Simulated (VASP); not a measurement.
# Which band structure is which?

SnS₂ and SnSe₂ in single layers of one structure, both computed with PBE and spin–orbit coupling in VASP. They differ in one element alone, S and Se, which stand in one column of the periodic table. Each panel has its zero at its own valence-band top.

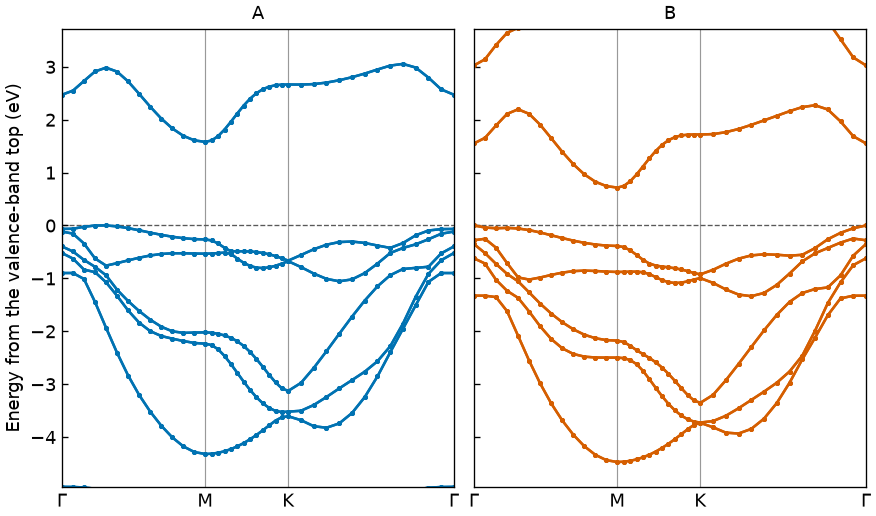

**Which panel shows which compound? The gap falls down the column in these runs.**

A is SnS₂ and B is SnSe₂.

| compound | a (Å) | gap on the path (eV) | kind | valence top | conduction bottom |
| --- | --- | --- | --- | --- | --- |
| SnS₂ | 3.66 | 1.58 | indirect | between Γ and M (about 31 % of the way from Γ) | M |
| SnSe₂ | 3.82 | 0.72 | indirect | Γ | M |

Both gaps are indirect on this path. Spin–orbit coupling is included.

Wall times of the underlying runs (VASP, SCF and bands, PBE+D3(BJ), spin-orbit, 3 atoms, k-mesh 9×9×1, cutoff 350 eV), all on 4 MPI ranks of Intel Xeon 6975P-C (Granite Rapids), shared host:

| formula | wall time |
| --- | --- |
| SnS2 | 39 s |
| SnSe2 | 49 s |
